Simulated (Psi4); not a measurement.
# BH4P− (SMILES [BH2-]P): a chain of runs

Aim: a geometry optimisation (UB97-3c/def2-mTZVP), then vibrational wavenumbers of BH4P−. 

The results are computed with Psi4 1.11.

## 1. The system as given

The species is BH4P− (6 atoms), typed as a doublet with charge -1. SMILES: `[BH2-]P`. The shape comes from GFN2-xTB, which is rough for such elements, and wasn't checked as a minimum. The run starts from this shape.

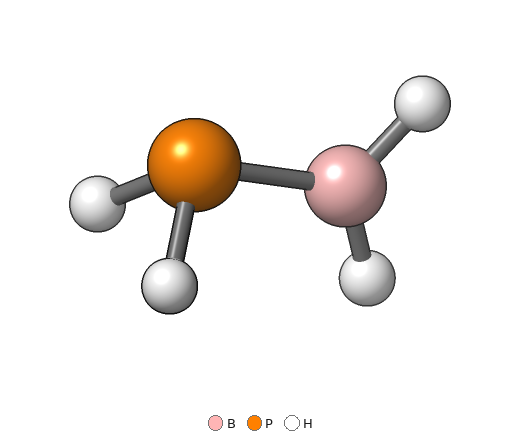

The structure, seen from a chosen angle (boron pink, phosphorus orange, hydrogen white).

## 2. A geometry optimisation at UB97-3c/def2-mTZVP (density fitting) (run 1)

input.inp reads:

```
memory 1600 MB

molecule system {
  -1 2
  B      0.058330    -0.904490    -0.063420
  P      0.594500     0.859390    -0.069700
  H     -1.074820    -1.226640     0.137320
  H      0.887520    -1.733390    -0.266300
  H     -0.421990     1.553630    -0.816460
  H     -0.043540     1.451500     1.078550
  symmetry c1
}

set {
  reference    uks
  geom_maxiter 60
}

E = optimize("b97-3c")
```

Started as:

```console
psi4 -i input.inp -o input.out -n 1
```

input.out, cut to the lines that bear on the results:

```text
[...]
  Running in c1 symmetry.
[...]
  Nuclear repulsion =   46.180807373407774
[...]
  Multiplicity = 2
[...]
  Nalpha       = 13
  Nbeta        = 12
[...]
   @DF-UKS iter   8:  -368.49509043148799   -8.87800e-07   5.62796e-06 DIIS
[...]
  @DF-UKS Final Energy:  -368.49509052080390
[...]
   @DF-UKS iter   0:  -368.49784393184154   -3.68498e+02   1.22819e-05
[...]
    Final optimized geometry and variables:
    Molecular point group: c1
    Full point group: C1
    Geometry (in Angstrom), charge = -1, multiplicity = 2:
    B           -0.351127803850    -1.322330978495    -0.004804176870
    P            0.195583006078     0.519678037580    -0.009804829465
    H           -1.489912336011    -1.683749624273     0.192964467041
    H            0.517639345604    -2.138182583120    -0.211262073727
    H           -0.802250450893     1.202499414022    -0.809370291331
    H           -0.400723449897     1.092939331342     1.181482392661
    Psi4 run time: 0:00:41.01
[...]
```

On the terminal:

```text
Optimizer: Optimization complete!
```

It took 43 s on 1 thread of Intel Xeon Platinum 8259CL at 2.50GHz (Skylake/Cascade Lake), shared host; peak memory 0.44 GiB.

The path in brief:

```
step  energy from the first frame kept (eV)  largest force (eV/Å)
   0                                 0.0000                1.2304
   1                                -0.0719                0.3363
   2                                -0.0753                0.1080
   3                                -0.0756                0.0394
   4                                -0.0756                0.0133
   5                                -0.0756                0.0020
```

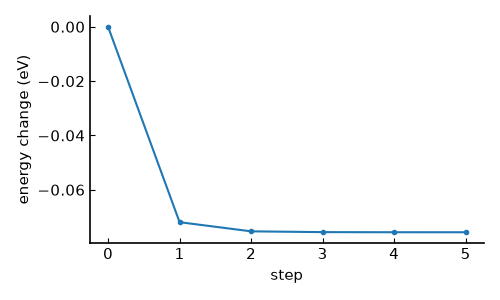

Energy along the run.

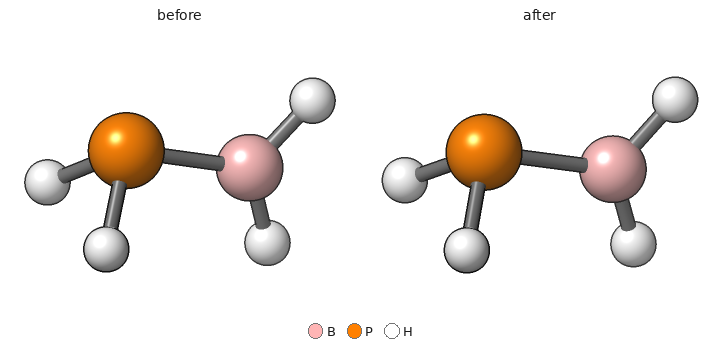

Before and after, at one scale.

After the run. Bond lengths: B1–P2 1.921 Å, B1–H3 1.211 Å, B1–H4 1.210 Å, P2–H5 1.450 Å, P2–H6 1.450 Å. Angles: B1–P2–H5 104.9°, B1–P2–H6 105.1°, P2–B1–H3 123.6°, P2–B1–H4 116.2°, H5–P2–H6 89.1°, H3–B1–H4 120.1°.

## 3. The harmonic vibrations at UB97-3c/def2-mTZVP (density fitting) (run 2)

bh4p.in reads:

```
memory 1600 mb

molecule {
  -1 2
  B      0.048707    -0.959266    -0.063980
  P      0.595418     0.882743    -0.068980
  H     -1.090078    -1.320685     0.133789
  H      0.917474    -1.775118    -0.270438
  H     -0.402416     1.565564    -0.868546
  H     -0.000889     1.456004     1.122307
  units angstrom
  symmetry c1
}

set {
  reference                  uks
  t                          298.15
  rotational_symmetry_number 1
}

E, wfn = frequencies('b97-3c', return_wfn=True)
```

Started as:

```console
psi4 -n 1 bh4p.in bh4p.out
```

bh4p.out, cut to the lines that bear on the results:

```text
[...]
   @DF-UKS iter  13:  -368.49786894876820   -4.83169e-12   7.69291e-09 DIIS
[...]
   @DF-UKS iter   2:  -367.77166169211148    3.93628e-01   1.66302e-02 ADIIS/DIIS
[...]
  Total H, Enthalpy at  298.15 [K]                                                     -368.46047453 [Eh]
[...]
  Total G, Gibbs energy at  298.15 [K]                                                 -368.48995306 [Eh]
[...]
```

Standard output:

```text
Warning: thermodynamics relations excluded imaginary frequencies: ['124.3824i']
Warning: used thermodynamics relations inappropriate for low-frequency modes: ['402.0425' '590.5641']
```

Wall time 4.2 min (1 thread of Intel Xeon Platinum 8259CL at 2.50GHz (Skylake/Cascade Lake), shared host); peak memory 0.43 GiB.

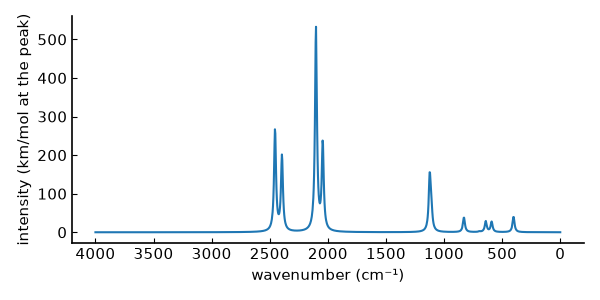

Harmonic infrared spectrum, unscaled, lines broadened by 10 cm⁻¹.

## 4. What came out

```
                                                     quantity                  value
           run 1, UB97-3c/def2-mTZVP: total energy at the end          -368.49787 Eh
run 1, UB97-3c/def2-mTZVP: HOMO energy (highest over α and β)                2.28 eV
 run 1, UB97-3c/def2-mTZVP: LUMO energy (lowest over α and β)                2.97 eV
                              run 1, UB97-3c/def2-mTZVP: ⟨S²⟩                  0.756
        run 2, UB97-3c/def2-mTZVP: lowest harmonic wavenumber  124i cm⁻¹ (imaginary)
       run 2, UB97-3c/def2-mTZVP: highest harmonic wavenumber              2454 cm⁻¹
```

**Reading.** The HOMO of this anion lies above zero, so its frontier levels hang on the basis. The optimisation (run 1, UB97-3c/def2-mTZVP) took 6 steps and changed the energy by -0.076 eV. The HOMO (run 1, UB97-3c/def2-mTZVP) lies at positive energy, 2.28 eV, as semi-local functionals often give for anions: either the electron is unbound or self-interaction and a compact basis push the level up; values depend on the basis. 1 mode is imaginary (lowest 124i cm⁻¹): a first-order saddle point.
